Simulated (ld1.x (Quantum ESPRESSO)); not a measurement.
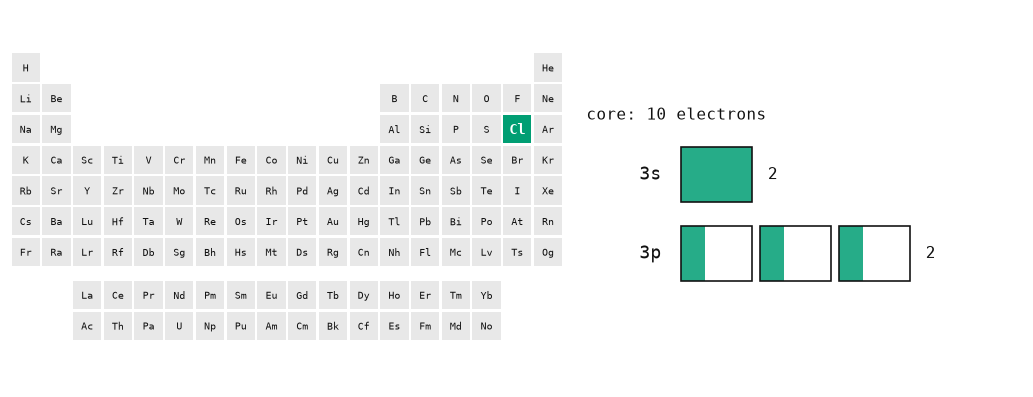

*Left, the place of chlorine in the periodic table; right, the valence shells of the reference configuration: a box for each of the 2l + 1 orbitals, shaded by the share of the shell that is filled, with the electron count at the right.*

# Pseudopotential generation for Cl

- system: chlorine (Cl, Z = 17), core [Ne], reference valence 3s2 3p2 (an ion of charge +3), valence charge 7.
- method: TM potential, PBE, non-relativistic, made with ld1.x (Quantum ESPRESSO) 7.5

### Input
```
 &input
   title='Cl', zed=17., rel=0, dft='PBE', iswitch=3,
   config='[Ne] 3s2 3p2 3d-2',
   nld=3, rlderiv=1.30, eminld=-6.0, emaxld=5.0, deld=0.02
 /
 &inputp
   pseudotype=2, tm=.true., lloc=-1, rcloc=0.85,
   nlcc=.false.,
   file_pseudopw='Cl.UPF', file_wfcaegen='ae.wfc', file_wfcncgen='nc.wfc', file_beta='beta', file_chi='chi'
 /
3
3S  1  0   2.00   0.00  1.20  1.20  0.0
3P  2  1   2.00   0.00  1.15  1.15  0.0
3D  3  2  -2.00  -0.10  0.95  0.95  0.0
 &test
   configts(1)='3s2 3p2'
 /
```

### Input of the test run
```
 &input
   title='Cl', zed=17., rel=0, dft='PBE', iswitch=2,
   config='[Ne] 3s2 3p2 3d-2'
 /
 &test
   file_pseudo='Cl.UPF', nconf=8,
   configts(1)='3s2 3p2',
   configts(2)='3s2 3p5',
   configts(3)='3s2 3p4',
   configts(4)='3s2 3p3',
   configts(5)='3s1 3p5',
   configts(6)='3s2 3p1',
   configts(7)='3s2 3p4.5',
   configts(8)='3s2 3p5.3'
 /
```

Hardware: 1 CPU thread, shared host.

Command:
```bash
ld1.x < Cl.in > Cl.out
```

### Log
```
     Program LD1 v.7.5
     --------------------------- All-electron run ----------------------------

     Cl

     atomic number is 17.00
     dft =PBE   lsd =0 sic =0 latt =0  beta=0.20 tr2=1.0E-14
     Exchange-correlation= PBE
                           (   1   4   3   4   0   0   0)
     mesh =1157 r(mesh) = 101.16842 a.u. xmin = -7.00 dx = 0.01250
     1 Ry =  13.60569312 eV

     n l     nl                  e(Ry)          e(Ha)          e(eV)
     1 0     1S 1( 2.00)      -204.8410      -102.4205     -2787.0039
     2 0     2S 1( 2.00)       -21.7455       -10.8727      -295.8621
     2 1     2P 1( 6.00)       -17.3926        -8.6963      -236.6379
     3 0     3S 1( 2.00)        -4.3111        -2.1556       -58.6560
     3 1     3P 1( 2.00)        -3.3157        -1.6579       -45.1127

     final scf error:  8.4E-15 reached in  19 iterations

     Etot =    -914.218889 Ry,    -457.109444 Ha,  -12438.581651 eV

     Ekin =     913.256966 Ry,     456.628483 Ha,   12425.494028 eV
     Encl =   -2131.096292 Ry,   -1065.548146 Ha,  -28995.042171 eV
     Eh   =     357.037204 Ry,     178.518602 Ha,    4857.738630 eV
     Exc  =     -53.416767 Ry,     -26.708383 Ha,    -726.772138 eV

     normalization and overlap integrals

     s(1S/1S) =  1.000000  <r> =   0.0914  <r2> =    0.0112  r(max) =   0.0596
     s(2S/2S) =  1.000000  <r> =   0.4454  <r2> =    0.2355  r(max) =   0.3649
     s(2P/2P) =  1.000000  <r> =   0.4062  <r2> =    0.2054  r(max) =   0.3025
     s(3S/3S) =  1.000000  <r> =   1.4006  <r2> =    2.2436  r(max) =   1.2266
     s(3P/3P) =  1.000000  <r> =   1.5188  <r2> =    2.6735  r(max) =   1.3058

     ------------------------ End of All-electron run ------------------------

     --------------------- Generating NC pseudopotential ---------------------

      Generating local potential from pseudized AE potential:
      Matching radius rcloc =   0.8500

      Local pseudo, rcloc= 0.854 Estimated cut-off energy=    31.84 Ry

      Wfc   3S  rcut= 1.211  Using Troullier-Martins method

      Wfc   3P  rcut= 1.152  Using Troullier-Martins method

      Wfc   3D  rcut= 0.943  Using Troullier-Martins method

     ------------------- End of pseudopotential generation -------------------

     --------------------------- All-electron run ----------------------------

     Cl

     atomic number is 17.00
     dft =PBE   lsd =0 sic =0 latt =0  beta=0.20 tr2=1.0E-14
     Exchange-correlation= PBE
                           (   1   4   3   4   0   0   0)
     mesh =1157 r(mesh) = 101.16842 a.u. xmin = -7.00 dx = 0.01250
     1 Ry =  13.60569312 eV

     n l     nl                  e(Ry)          e(Ha)          e(eV)
     1 0     1S 1( 2.00)      -204.8410      -102.4205     -2787.0039
     2 0     2S 1( 2.00)       -21.7455       -10.8727      -295.8621
     2 1     2P 1( 6.00)       -17.3926        -8.6963      -236.6379
     3 0     3S 1( 2.00)        -4.3111        -2.1556       -58.6560
     3 1     3P 1( 2.00)        -3.3157        -1.6579       -45.1127

     final scf error:  8.4E-15 reached in  19 iterations

     Etot =    -914.218889 Ry,    -457.109444 Ha,  -12438.581651 eV

     Ekin =     913.256966 Ry,     456.628483 Ha,   12425.494028 eV
     Encl =   -2131.096292 Ry,   -1065.548146 Ha,  -28995.042171 eV
     Eh   =     357.037204 Ry,     178.518602 Ha,    4857.738630 eV
     Exc  =     -53.416767 Ry,     -26.708383 Ha,    -726.772138 eV

     normalization and overlap integrals

     s(1S/1S) =  1.000000  <r> =   0.0914  <r2> =    0.0112  r(max) =   0.0596
     s(2S/2S) =  1.000000  <r> =   0.4454  <r2> =    0.2355  r(max) =   0.3649
     s(2P/2P) =  1.000000  <r> =   0.4062  <r2> =    0.2054  r(max) =   0.3025
     s(3S/3S) =  1.000000  <r> =   1.4006  <r2> =    2.2436  r(max) =   1.2266
     s(3P/3P) =  1.000000  <r> =   1.5188  <r2> =    2.6735  r(max) =   1.3058

     ------------------------ End of All-electron run ------------------------

     Computing logarithmic derivative in   1.29765
     Computing logarithmic derivative in   1.29765
     Computing the partial wave expansion
     R is outside the sphere for l=    0 j= 0.00
     R is outside the sphere for l=    1 j= 0.00
     R is outside the sphere for l=    2 j= 0.00

     ---------------------- Testing the pseudopotential ----------------------

     Cl

     atomic number is 17.00   valence charge is  7.00
     dft =PBE   lsd =0 sic =0 latt =0  beta=0.20 tr2=1.0E-14
     mesh =1157 r(mesh) = 101.16842 xmin = -7.00 dx = 0.01250

     n l     nl             e AE (Ry)        e PS (Ry)    De AE-PS (Ry)
     1 0     3S   1( 2.00)       -4.31114       -4.31113       -0.00000
     2 1     3P   1( 2.00)       -3.31573       -3.31573       -0.00000

     eps = 1.8E-15  iter =  7

     Etot =    -914.218889 Ry,    -457.109444 Ha,  -12438.581651 eV
     Etotps =   -24.118735 Ry,     -12.059368 Ha,    -328.152113 eV

     Ekin =       7.422061 Ry,       3.711030 Ha,     100.982278 eV
     Encl =     -44.338622 Ry,     -22.169311 Ha,    -603.257680 eV
     Ehrt =       9.802327 Ry,       4.901163 Ha,     133.367452 eV
     Ecxc =      -3.225483 Ry,      -1.612741 Ha,     -43.884927 eV
     Epseu=       6.220981 Ry,       3.110491 Ha,      84.640764 eV

     ---------------------- End of pseudopotential test ----------------------
```

### Output of the test run (extracts)
```
     ---------------------- Testing the pseudopotential ----------------------

     Cl

     atomic number is 17.00   valence charge is  7.00
     dft =PBE   lsd =0 sic =0 latt =0  beta=0.20 tr2=1.0E-14
     mesh =1157 r(mesh) = 101.16842 xmin = -7.00 dx = 0.01250

     n l     nl             e AE (Ry)        e PS (Ry)    De AE-PS (Ry)
     1 0     3S   1( 2.00)       -4.31114       -4.31113       -0.00000
     2 1     3P   1( 2.00)       -3.31573       -3.31573       -0.00000

     eps = 5.5E-17  iter =  6

     Etot =    -914.218889 Ry,    -457.109445 Ha,  -12438.581652 eV
     Etotps =   -24.118735 Ry,     -12.059368 Ha,    -328.152112 eV

     Ekin =       7.422061 Ry,       3.711030 Ha,     100.982279 eV
     Encl =     -44.338622 Ry,     -22.169311 Ha,    -603.257679 eV
     Ehrt =       9.802327 Ry,       4.901163 Ha,     133.367452 eV
     Ecxc =      -3.225483 Ry,      -1.612741 Ha,     -43.884927 eV
     Epseu=       6.220981 Ry,       3.110491 Ha,      84.640764 eV

     ---------------------- End of pseudopotential test ----------------------

     ---------------------- Testing the pseudopotential ----------------------

     Cl

     atomic number is 17.00   valence charge is  7.00
     dft =PBE   lsd =0 sic =0 latt =0  beta=0.20 tr2=1.0E-14
     mesh =1157 r(mesh) = 101.16842 xmin = -7.00 dx = 0.01250

     n l     nl             e AE (Ry)        e PS (Ry)    De AE-PS (Ry)
     1 0     3S   1( 2.00)       -1.50885       -1.50853       -0.00032
     2 1     3P   1( 5.00)       -0.63279       -0.63386        0.00107

     eps = 8.7E-15  iter = 27

     Etot =    -919.926989 Ry,    -459.963495 Ha,  -12516.244312 eV
     Etotps =   -29.829834 Ry,     -14.914917 Ha,    -405.855573 eV
     dEtot_ae =      -5.708100 Ry
     dEtot_ps =      -5.711099 Ry,   Delta E=       0.002999 Ry

     Ekin =      10.742315 Ry,       5.371158 Ha,     146.156643 eV
     Encl =     -67.580575 Ry,     -33.790288 Ha,    -919.480566 eV
     Ehrt =      25.293915 Ry,      12.646958 Ha,     344.141247 eV
     Ecxc =      -5.590415 Ry,      -2.795207 Ha,     -76.061467 eV
     Epseu=       7.304925 Ry,       3.652463 Ha,      99.388570 eV

     ---------------------- End of pseudopotential test ----------------------

     ---------------------- Testing the pseudopotential ----------------------

     Cl

     atomic number is 17.00   valence charge is  7.00
     dft =PBE   lsd =0 sic =0 latt =0  beta=0.20 tr2=1.0E-14
     mesh =1157 r(mesh) = 101.16842 xmin = -7.00 dx = 0.01250

     n l     nl             e AE (Ry)        e PS (Ry)    De AE-PS (Ry)
     1 0     3S   1( 2.00)       -2.34589       -2.34631        0.00043
     2 1     3P   1( 4.00)       -1.42869       -1.43000        0.00131

     eps = 5.7E-15  iter = 31

     Etot =    -918.906069 Ry,    -459.453034 Ha,  -12502.353983 eV
     Etotps =   -28.807689 Ry,     -14.403845 Ha,    -391.948576 eV
     dEtot_ae =      -4.687180 Ry
     dEtot_ps =      -4.688954 Ry,   Delta E=       0.001774 Ry

     Ekin =      10.045082 Ry,       5.022541 Ha,     136.670297 eV
     Encl =     -60.975257 Ry,     -30.487629 Ha,    -829.610637 eV
     Ehrt =      19.831924 Ry,       9.915962 Ha,     269.827078 eV
     Ecxc =      -4.886298 Ry,      -2.443149 Ha,     -66.481476 eV
     Epseu=       7.176860 Ry,       3.588430 Ha,      97.646161 eV

     ---------------------- End of pseudopotential test ----------------------

     ---------------------- Testing the pseudopotential ----------------------

     Cl

     atomic number is 17.00   valence charge is  7.00
     dft =PBE   lsd =0 sic =0 latt =0  beta=0.20 tr2=1.0E-14
     mesh =1157 r(mesh) = 101.16842 xmin = -7.00 dx = 0.01250

     n l     nl             e AE (Ry)        e PS (Ry)    De AE-PS (Ry)
     1 0     3S   1( 2.00)       -3.28685       -3.28750        0.00065
     2 1     3P   1( 3.00)       -2.32930       -2.33031        0.00100

     eps = 8.3E-15  iter = 17

     Etot =    -917.034862 Ry,    -458.517431 Ha,  -12476.894919 eV
     Etotps =   -26.935273 Ry,     -13.467636 Ha,    -366.473057 eV
     dEtot_ae =      -2.815973 Ry
     dEtot_ps =      -2.816538 Ry,   Delta E=       0.000564 Ry

     Ekin =       8.936725 Ry,       4.468362 Ha,     121.590331 eV
     Encl =     -53.191346 Ry,     -26.595673 Ha,    -723.705134 eV
     Ehrt =      14.564479 Ry,       7.282239 Ha,     198.159831 eV
     Ecxc =      -4.085039 Ry,      -2.042520 Ha,     -55.579790 eV
     Epseu=       6.839909 Ry,       3.419955 Ha,      93.061705 eV

     ---------------------- End of pseudopotential test ----------------------

     ---------------------- Testing the pseudopotential ----------------------

     Cl

     atomic number is 17.00   valence charge is  7.00
     dft =PBE   lsd =0 sic =0 latt =0  beta=0.20 tr2=1.0E-14
     mesh =1157 r(mesh) = 101.16842 xmin = -7.00 dx = 0.01250

     n l     nl             e AE (Ry)        e PS (Ry)    De AE-PS (Ry)
     1 0     3S   1( 1.00)       -2.39164       -2.39213        0.00049
     2 1     3P   1( 5.00)       -1.46884       -1.47072        0.00188

     eps = 4.3E-15  iter = 14

     Etot =    -917.986026 Ry,    -458.993013 Ha,  -12489.836159 eV
     Etotps =   -27.888783 Ry,     -13.944392 Ha,    -379.446227 eV
     dEtot_ae =      -3.767137 Ry
     dEtot_ps =      -3.770048 Ry,   Delta E=       0.002911 Ry

     Ekin =      11.104238 Ry,       5.552119 Ha,     151.080850 eV
     Encl =     -60.168451 Ry,     -30.084226 Ha,    -818.633480 eV
     Ehrt =      19.560791 Ry,       9.780395 Ha,     266.138115 eV
     Ecxc =      -4.820972 Ry,      -2.410486 Ha,     -65.592671 eV
     Epseu=       6.435612 Ry,       3.217806 Ha,      87.560960 eV

     ---------------------- End of pseudopotential test ----------------------

     ---------------------- Testing the pseudopotential ----------------------

     Cl

     atomic number is 17.00   valence charge is  7.00
     dft =PBE   lsd =0 sic =0 latt =0  beta=0.20 tr2=1.0E-14
     mesh =1157 r(mesh) = 101.16842 xmin = -7.00 dx = 0.01250

     n l     nl             e AE (Ry)        e PS (Ry)    De AE-PS (Ry)
     1 0     3S   1( 2.00)       -5.40417       -5.40197       -0.00220
     2 1     3P   1( 1.00)       -4.37434       -4.37207       -0.00226

     eps = 1.4E-15  iter = 19

     Etot =    -910.379322 Ry,    -455.189661 Ha,  -12386.341677 eV
     Etotps =   -20.280128 Ry,     -10.140064 Ha,    -275.925198 eV
     dEtot_ae =       3.839567 Ry
     dEtot_ps =       3.838607 Ry,   Delta E=       0.000960 Ry

     Ekin =       5.504696 Ry,       2.752348 Ha,      74.895201 eV
     Encl =     -34.470613 Ry,     -17.235306 Ha,    -468.996577 eV
     Ehrt =       5.778071 Ry,       2.889036 Ha,      78.614663 eV
     Ecxc =      -2.340933 Ry,      -1.170467 Ha,     -31.850022 eV
     Epseu=       5.248651 Ry,       2.624326 Ha,      71.411536 eV

     ---------------------- End of pseudopotential test ----------------------

     ---------------------- Testing the pseudopotential ----------------------

     Cl

     atomic number is 17.00   valence charge is  7.00
     dft =PBE   lsd =0 sic =0 latt =0  beta=0.20 tr2=1.0E-14
     mesh =1157 r(mesh) = 101.16842 xmin = -7.00 dx = 0.01250

     n l     nl             e AE (Ry)        e PS (Ry)    De AE-PS (Ry)
     1 0     3S   1( 2.00)       -1.91256       -1.91266        0.00010
     2 1     3P   1( 4.50)       -1.01602       -1.01726        0.00125

     eps = 2.9E-15  iter = 28

     Etot =    -919.516105 Ry,    -459.758052 Ha,  -12510.653942 eV
     Etotps =   -29.418370 Ry,     -14.709185 Ha,    -400.257312 eV
     dEtot_ae =      -5.297216 Ry
     dEtot_ps =      -5.299634 Ry,   Delta E=       0.002419 Ry

     Ekin =      10.445359 Ry,       5.222680 Ha,     142.116354 eV
     Encl =     -64.436739 Ry,     -32.218369 Ha,    -876.706493 eV
     Ehrt =      22.563495 Ry,      11.281748 Ha,     306.991994 eV
     Ecxc =      -5.253480 Ry,      -2.626740 Ha,     -71.477232 eV
     Epseu=       7.262994 Ry,       3.631497 Ha,      98.818065 eV

     ---------------------- End of pseudopotential test ----------------------

     ---------------------- Testing the pseudopotential ----------------------

     Cl

     atomic number is 17.00   valence charge is  7.00
     dft =PBE   lsd =0 sic =0 latt =0  beta=0.20 tr2=1.0E-14
     mesh =1157 r(mesh) = 101.16842 xmin = -7.00 dx = 0.01250

     n l     nl             e AE (Ry)        e PS (Ry)    De AE-PS (Ry)
     1 0     3S   1( 2.00)       -1.28326       -1.28268       -0.00058
     2 1     3P   1( 5.30)       -0.41918       -0.42009        0.00091

     eps = 4.3E-15  iter = 32

     Etot =    -920.084454 Ry,    -460.042227 Ha,  -12518.386723 eV
     Etotps =   -29.987596 Ry,     -14.993798 Ha,    -408.002022 eV
     dEtot_ae =      -5.865564 Ry
     dEtot_ps =      -5.868860 Ry,   Delta E=       0.003296 Ry

     Ekin =      10.870573 Ry,       5.435287 Ha,     147.901683 eV
     Encl =     -69.298015 Ry,     -34.649008 Ha,    -942.847526 eV
     Ehrt =      26.902190 Ry,      13.451095 Ha,     366.022937 eV
     Ecxc =      -5.774585 Ry,      -2.887292 Ha,     -78.567230 eV
     Epseu=       7.312241 Ry,       3.656121 Ha,      99.488113 eV

     ---------------------- End of pseudopotential test ----------------------
```

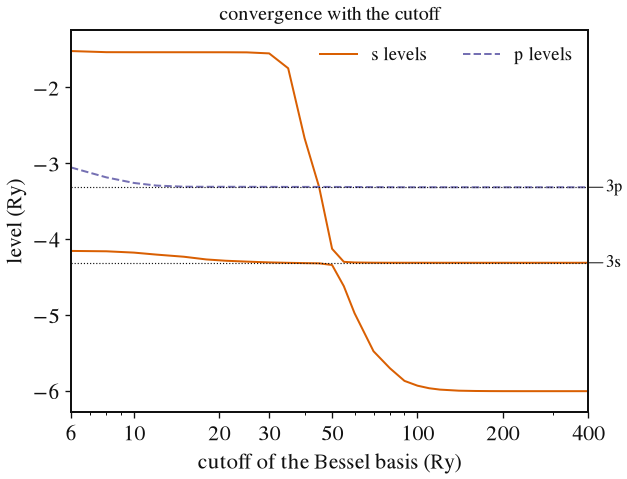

*The pseudo-atom Hamiltonian at the reference potential is diagonalised in spherical Bessel functions (20 bohr box) up to the cutoff. Curves: the lowest levels of each channel that holds a bound state. Dotted lines: the all-electron valence levels.*

- Ghost states: ghost state below the valence levels: s at -81.7 eV. A ghost is a state of the pseudo-atom that lies below a valence level of its channel, or is bound in a channel without one, and matches no all-electron valence level; bound levels above the valence ones can be real empty states. In Ry: s -6.00.
- All-electron valence levels: 3s: -4.3 Ry; 3p: -3.3 Ry.
- Onset of the ghost: the lowest s curve lies clearly below the lowest valence level of its channel from about 55 Ry on and ends at -6.00 Ry. A test at a low cutoff would miss it.

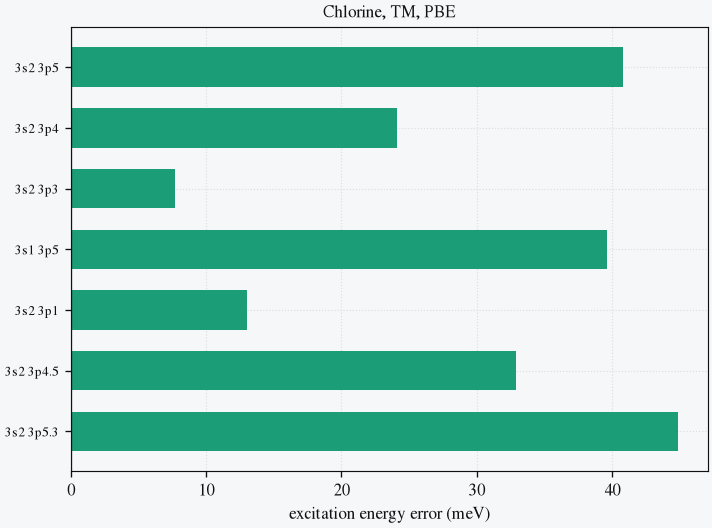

*Errors, all-electron minus pseudo, of the energies of valence configurations relative to the unpolarised reference 3s2 3p2.*

- Worst configuration: 3s2 3p5.3 (charge -0.3): the error is +45 meV on an all-electron energy of -79.81 eV relative to the reference, or 0.056 %.
- Configurations within 10 meV and within 50 meV: 1 and 7 of 7.
- Errors in meV: 3s2 3p5: +41; 3s2 3p4: +24; 3s2 3p3: +7.7; 3s1 3p5: +40; 3s2 3p1: +13; 3s2 3p4.5: +33; 3s2 3p5.3: +45. The potential isn't sound: its ghost test gives ghost state below the valence levels: s at -81.7 eV.

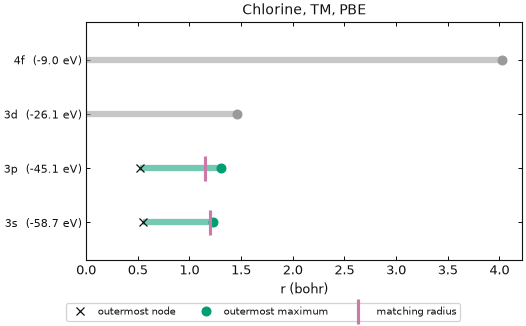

*Outer shells of the all-electron reference atom: each bar runs from the outermost node (or the nucleus) to the outermost maximum of u(r); the tick is the radius chosen for the pseudo-wave. Shells without a tick have no pseudo-wave of their own. Levels, nodes and maxima are from ld1.x, non-relativistic.*

- Radii against the shells: 3s: 1.20 bohr, between node and maximum; 3p: 1.15 bohr, between node and maximum.

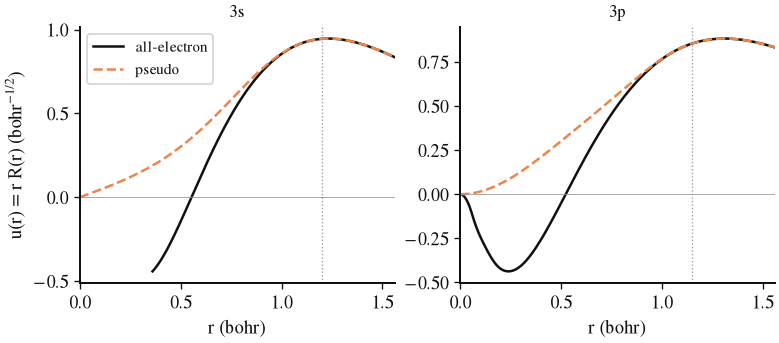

*Pseudo-waves (dashed) against the all-electron radial functions (solid). Dotted lines mark the matching radii. The innermost oscillations of some all-electron curves aren't drawn.*

Pseudo-waves: 3s has no node; 3p has no node.

### Key numbers

- outcome: generated, with a ghost state
- cutoffs needed: 70 Ry and 120 Ry (the cutoffs, on a coarse ladder, from which the occupation-weighted sum of valence levels, in a spherical-Bessel basis at the reference potential, stays within 10 and 1 mRy of its value at 400 Ry); ghost states and empty shells don't enter this sum
- ghost test: ghost state below the valence levels: s at -81.7 eV (spherical-Bessel basis up to 400 Ry, 20 bohr box)
- largest excitation error: +45 meV (all-electron minus pseudo) for 3s2 3p5.3, out of 7 test configurations
- range over which the phases arctan(r u′/u) at the test radius agree within 0.05 rad (a looser test near the poles than one of phase shifts): s: from about -5.4 Ry upwards; p: up to about 1.2 Ry; d: over the whole range computed
- wall time: 2.1 s

### Remarks

The potential has a bound ghost state, so it can't be used as it stands.
